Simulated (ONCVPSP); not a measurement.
## Run report: Ru, pseudopotential generation

System: ruthenium (Ru, Z = 44), core [Ar] 3d10, reference valence 4s2 4p6 4d5 (an ion of charge +3), valence charge 16.
Method: ONCV potential, PBE, scalar-relativistic, made with ONCVPSP 4.0.1.

### Input file
```
# ATOM AND REFERENCE CONFIGURATION
# atsym  z   nc   nv     iexc    psfile
  Ru 44.00    6    3        4      upf
#
#   n    l    f
    1    0    2.00
    2    0    2.00
    2    1    6.00
    3    0    2.00
    3    1    6.00
    3    2   10.00
    4    0    2.00
    4    1    6.00
    4    2    5.00
#
# PSEUDOPOTENTIAL AND OPTIMIZATION
# lmax
    2
#
#   l,   rc,      ep,       ncon, nbas, qcut
    0    1.05    0.00    3    6    5.70
    1    1.75    0.00    4    8    4.30
    2    2.10    0.00    3    8    8.60
#
# LOCAL POTENTIAL
# lloc, lpopt,  rc(5),   dvloc0
    4    5    0.65    1.00
#
# VANDERBILT-KLEINMAN-BYLANDER PROJECTORs
# l, nproj, debl
    0    1    0.70
    1    2    0.60
    2    3    3.00
#
# MODEL CORE CHARGE
# icmod, fcfact, rcfact
    0    0.00    0.00
#
# LOG DERIVATIVE ANALYSIS
# epsh1, epsh2, depsh
   -6.00    5.00    0.04
#
# OUTPUT GRID
# rlmax, drl
    6.00    0.01
#
# TEST CONFIGURATIONS
# ncnf
    4
# nvcnf
#   n    l    f
    4
    4    0    2.00
    4    1    6.00
    4    2    7.00
    5    0    1.00
#
    3
    4    0    2.00
    4    1    6.00
    4    2    7.00
#
    3
    4    0    2.00
    4    1    6.00
    4    2    6.00
#
    4
    4    0    2.00
    4    1    5.00
    4    2    7.00
    5    0    1.00
#
```

Hardware: 1 CPU thread, shared host.

Launched with:
```bash
oncvpsp.x < Ru.dat > Ru.out
```

### The program's output (extracts)
```
ONCVPSP  (Optimized Norm-Conservinng Vanderbilt PSeudopotential)
scalar-relativistic version 4.0.1

#   n    l    f        energy (Ha)
    1    0    2.00    -8.0749913E+02
    2    0    2.00    -1.1722678E+02
    2    1    6.00    -1.0512441E+02
    3    0    2.00    -2.1718663E+01
    3    1    6.00    -1.7741562E+01
    3    2   10.00    -1.1344281E+01
    4    0    2.00    -4.0819607E+00
    4    1    6.00    -2.9665635E+00
    4    2    5.00    -1.3726643E+00

Reference configufation results
  iterations    23
  all-electron total energy (Ha)   -4.52869090D+03

Begin loop to  construct optimized pseudo wave functions
and semi-local pseudopoentials for all angular momenta

Calculating optimized projector #   1

 for l=   0

    Fraction of norm inside rc  0.582831
    Optimizing pswf for qcut=   5.68 a_B^-1,  ecut=  16.15 Ha
    Residual kinetic energy error=  4.41D-02 Ha

    Energy error per electron        Cutoff
         Ha          eV             Ha
         0.01000     0.27211       44.40
         0.00100     0.02721       87.01

WARNING wellstate: negative energy specified for n= 5 l=  1
WARNING scattering state with energy  0.25000000
WARNING will be used for the first projector

   Wellstate for l =  1  n =  6
     eigenvalue =   0.2500
     asymptotic potential =   0.7500
     half-point radius =  3.0186

Calculating optimized projector #   1

 for l=   1

    Fraction of norm inside rc  0.933240
    Optimizing pswf for qcut=   4.30 a_B^-1,  ecut=   9.25 Ha
    Residual kinetic energy error=  2.34D-02 Ha

    Energy error per electron        Cutoff
         Ha          eV             Ha
         0.01000     0.27211       11.41
         0.00100     0.02721       55.26
         0.00010     0.00272       67.79
         0.00001     0.00027       87.38

Calculating optimized projector #   2

 for l=   1

    Fraction of norm inside rc  0.050393
    Optimizing pswf for qcut=   4.30 a_B^-1,  ecut=   9.25 Ha
    Residual kinetic energy error=  8.56D-03 Ha

    Energy error per electron        Cutoff
         Ha          eV             Ha
         0.01000     0.27211        8.98
         0.00100     0.02721       12.28
         0.00010     0.00272       25.21
         0.00001     0.00027       57.30

   Wellstate for l =  2  n =  7
     eigenvalue =   1.6273
     asymptotic potential =   2.1273
     half-point radius =  4.1954

   Wellstate for l =  2  n =  8
     eigenvalue =   4.6273
     asymptotic potential =   5.1273
     half-point radius =  3.5874

Calculating optimized projector #   1

 for l=   2

    Fraction of norm inside rc  0.872499
    Optimizing pswf for qcut=   8.60 a_B^-1,  ecut=  36.96 Ha
    Residual kinetic energy error=  2.09D-09 Ha

    Energy error per electron        Cutoff
         Ha          eV             Ha
         0.01000     0.27211       17.05
         0.00100     0.02721       21.78
         0.00010     0.00272       25.57
         0.00001     0.00027       28.85

Calculating optimized projector #   2

 for l=   2

    Fraction of norm inside rc  0.090980
    Optimizing pswf for qcut=   8.60 a_B^-1,  ecut=  36.96 Ha
    Residual kinetic energy error=  1.67D-08 Ha

    Energy error per electron        Cutoff
         Ha          eV             Ha
         0.01000     0.27211       16.47
         0.00100     0.02721       21.94
         0.00010     0.00272       26.27
         0.00001     0.00027       29.84

Calculating optimized projector #   3

 for l=   2

    Fraction of norm inside rc  0.065247
    Optimizing pswf for qcut=   8.60 a_B^-1,  ecut=  36.96 Ha
    Residual kinetic energy error=  3.64D-07 Ha

    Energy error per electron        Cutoff
         Ha          eV             Ha
         0.01000     0.27211       20.13
         0.00100     0.02721       25.10
         0.00010     0.00272       29.07
         0.00001     0.00027       32.52

Construct Vanderbilt / Kleinmman-Bylander projectors

B matrix Hermiticity error, ll=   1
   1   2   -2.6096E-04

  Orthonormal projector coefficients  3.5654E+01  6.6154E+00

B matrix Hermiticity error, ll=   2
   1   2    1.7584E-04
   1   3   -2.5535E-04
   2   3    1.1322E-04

  Orthonormal projector coefficients  7.2915E+00 -6.6651E+00 -2.7061E-01

Pseudoatom total energy  -92.170718

Diagnostic tests using Vanderbilt-Kleinman-Bylander pseudopotentials
  1 or more projectors used as specified by nproj input data

   l    rcore       rmatch      e in        delta e   norm test  slope test

   0   1.0540385   1.0860414  -4.0819607   0.0002251   1.0000034   1.0002673

   1   1.7526081   1.8058211  -2.9665635  -0.0000010   1.0001216   1.0001241
   1   1.7526081   1.8058211   0.2500000   0.0000385   1.0002330   1.0002330

   2   2.1097074   2.1737627  -1.3726643  -0.0000058   1.0000433   1.0000497
   2   2.1097074   2.1737627   1.6273357   0.0000024   1.0002865   1.0002865
   2   2.1097074   2.1737627   4.6273357  -0.0000417   0.9999539   0.9999539

 Testing for bound ghosts
   n   l    E NL Schr. Eq   E Basis Diag.   E Cutoff

       0                      -12.963565     68.93  WARNING - GHOST(-)
   1   0       -4.081736       -4.079665     68.93

   2   1       -2.966564       -2.966555     99.12

   3   2       -1.372670       -1.372653     99.83

 Testing for highly-localized positive-energy ghosts
       l    <radius>/rc     E Basis Diag.   E Cutoff

       1        0.544425       17.851193     99.12  WARNING - GHOST(+)

       2        0.359646        6.852885     99.83  WARNING - GHOST(+)

Test configuration 0

   n   l     f        eae           eps        diff
   1   0  2.0000 -807.49912553
   2   0  2.0000 -117.22678289
   2   1  6.0000 -105.12440761
   3   0  2.0000  -21.71866251
   3   1  6.0000  -17.74156215
   3   2 10.0000  -11.34428134
   4   0  2.0000   -4.08196066   -4.08173559    2.25D-04
   4   1  6.0000   -2.96656351   -2.96656448   -9.70D-07
   4   2  5.0000   -1.37266426   -1.37267007   -5.81D-06

    Total energies and differences
      AE_ref= -4.52869090D+03  AE_tst= -4.52869090D+03  dif=  0.00D+00
      PS_ref= -9.21707182D+01  PS_tst= -9.21707182D+01  dif=  2.84D-14
      PSP excitation error= -2.84D-14

Test configuration 1

psatom: WARNING lschvkbb convergence error n,l,iter=   2   0   2
ea(ii),et,emin,emax -3.857010E-01 -4.242711E-01 -4.242711E-01 -4.242711E-01
run_config: WARNING for fully non-local PS atom, stg. 2
 WARNING no output for configuration 2

Test configuration 2

   n   l     f        eae           eps        diff
   1   0  2.0000 -806.46376883
   2   0  2.0000 -116.18083304
   2   1  6.0000 -104.07911963
   3   0  2.0000  -20.68091432
   3   1  6.0000  -16.70382927
   3   2 10.0000  -10.30517050
   4   0  2.0000   -3.07860716   -3.07914746   -5.40D-04
   4   1  6.0000   -1.97905601   -1.97991261   -8.57D-04
   4   2  7.0000   -0.46095259   -0.46116095   -2.08D-04

    Total energies and differences
      AE_ref= -4.52869090D+03  AE_tst= -4.53048460D+03  dif= -1.79D+00
      PS_ref= -9.21707182D+01  PS_tst= -9.39650630D+01  dif= -1.79D+00
      PSP excitation error=  6.48D-04

Test configuration 3

   n   l     f        eae           eps        diff
   1   0  2.0000 -806.94069381
   2   0  2.0000 -116.66201928
   2   1  6.0000 -104.56000089
   3   0  2.0000  -21.15985756
   3   1  6.0000  -17.18277160
   3   2 10.0000  -10.78457442
   4   0  2.0000   -3.54654378   -3.54697240   -4.29D-04
   4   1  6.0000   -2.44066224   -2.44140825   -7.46D-04
   4   2  6.0000   -0.88700655   -0.88737027   -3.64D-04

    Total energies and differences
      AE_ref= -4.52869090D+03  AE_tst= -4.52981626D+03  dif= -1.13D+00
      PS_ref= -9.21707182D+01  PS_tst= -9.32963963D+01  dif= -1.13D+00
      PSP excitation error=  3.19D-04

Test configuration 4

psatom: WARNING lschvkbb convergence error n,l,iter=   2   0   2
ea(ii),et,emin,emax -7.102180E-01 -7.812397E-01 -7.812397E-01 -7.812397E-01
run_config: WARNING for fully non-local PS atom, stg. 2
 WARNING no output for configuration 5
```

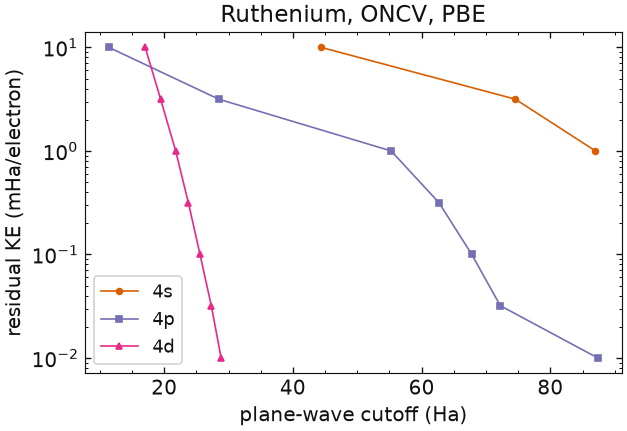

Figure 1. Residual kinetic energy of the pseudo-waves (the first of each channel, and further valence shells) beyond the plane-wave cutoff, as the generator prints it.

- Cutoffs for the occupied states: 87 Ha for 1 mHa and more than the generator's table reaches for 0.1 mHa per electron. The first is set by 4s.
- Cutoffs for 1 mHa per electron: 4s: 87 Ha; 4p: 55 Ha; 4d: 22 Ha.
- Hardest wave at 1 mHa per electron: 4s, with rc = 1.05 bohr and qcut = 5.7 1/bohr. The optimisation minimises, but can't always remove, the kinetic energy above qcut²/2 = 16.2 Ha, and a larger rc would as a rule soften the wave at some cost in transferability. The potential isn't sound: its ghost test gives GHOST(-) flagged for s at -352.8 eV; GHOST(+) flagged for d at 186.5 eV (flags above 300 eV left out).

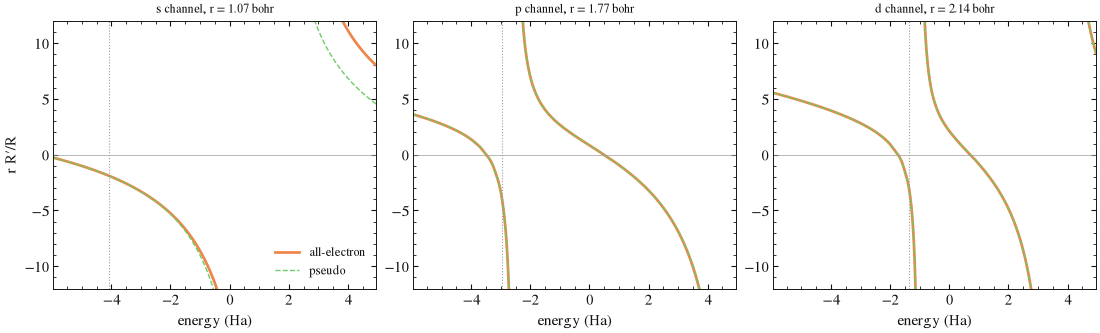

Figure 2. Logarithmic derivatives r R′/R at the test radius against energy, all-electron atom (solid) and pseudo-atom (dashed). Here R(r) is the radial function. The dotted line marks the reference energy of the channel. Not drawn: f: not judged.

- Poles, where the radial function vanishes at the test radius: s: all-electron at 1.5 Ha, pseudo at 1.1 Ha; p: all-electron at -2.5 Ha, pseudo at -2.5 Ha; d: all-electron at -1.0 and 3.7 Ha, pseudo at -1.0 and 3.7 Ha.
- Zeros of the logarithmic derivative: s: all-electron nowhere, pseudo nowhere; p: all-electron -3.5 and 0.5 Ha, pseudo -3.5 and 0.5 Ha; d: all-electron -1.7 and 0.7 Ha, pseudo -1.7 and 0.7 Ha.
- Ghost states: the plot shows none: pseudo and all-electron curves have the same branches in all channels drawn. The separate test gives: GHOST(-) flagged for s at -352.8 eV; GHOST(+) flagged for d at 186.5 eV (flags above 300 eV left out). The bound ghosts lie below the range of the plot.

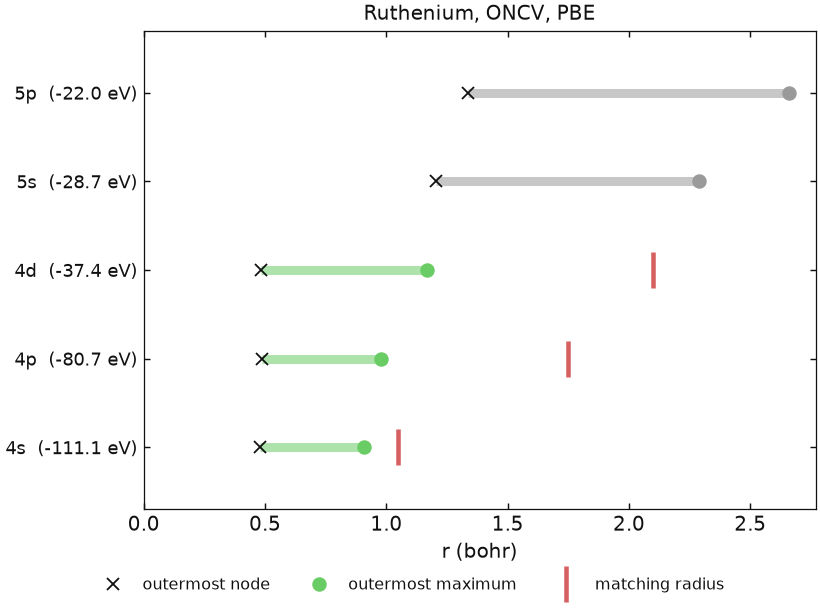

Figure 3. Outer shells of the all-electron reference atom: each bar runs from the outermost node (or the nucleus) to the outermost maximum of u(r); the tick is the radius chosen for the pseudo-wave. Shells without a tick have no pseudo-wave of their own. Levels, nodes and maxima are from ld1.x, scalar-relativistic.

- Radii against the shells: 4s: 1.05 bohr, outside the maximum; 4p: 1.75 bohr, outside the maximum; 4d: 2.10 bohr, outside the maximum.

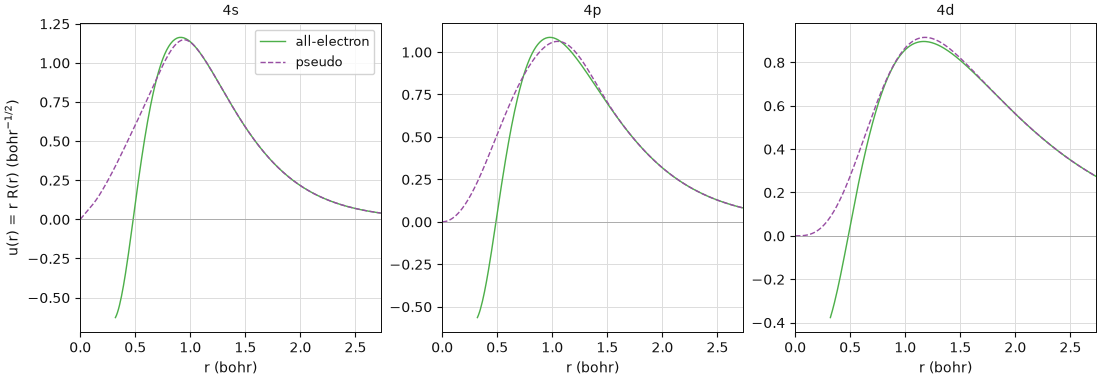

Figure 4. Partial waves u(r) = r R(r), all-electron (solid) and pseudo (dashed). The innermost oscillations of some all-electron curves aren't drawn. Reference configuration 4s2 4p6 4d5.

- Matching radii: 4s at 1.05 bohr; 4p at 1.75 bohr; 4d at 2.10 bohr. The curves merge smoothly, so the plot gives these only roughly.
- Nodes of the pseudo-waves: 4s has no node; 4p has no node; 4d has no node.

### Results in brief

- outcome: generated, with a ghost state
- cutoffs needed: 87 Ha and more than the generator's table reaches (the cutoffs at which the residual kinetic energy of the hardest occupied pseudo-wave falls to 1 and 0.1 mHa per electron)
- ghost test: GHOST(-) flagged for s at -352.8 eV; GHOST(+) flagged for d at 186.5 eV (flags above 300 eV left out)
- configuration tests: 2 of 4 tests not solved
- largest excitation error among the tests solved: +18 meV (all-electron minus pseudo) for 4s2 4p6 4d7
- range over which the phases arctan(r R′/R) at the test radius agree within 0.05 rad (a looser test near the poles than one of phase shifts): s: up to about 3.8 Ha; p: over the whole range computed; d: over the whole range computed; f: not judged, local potential alone
- wall time: 4.1 s

### Remarks

The potential has a bound ghost state, so it can't be used as it stands. Warnings of the program, in the generation or the tests: wellstate: negative energy specified for n= 5 l= 1; psatom: WARNING lschvkbb convergence error n,l,iter= 2 0 2.
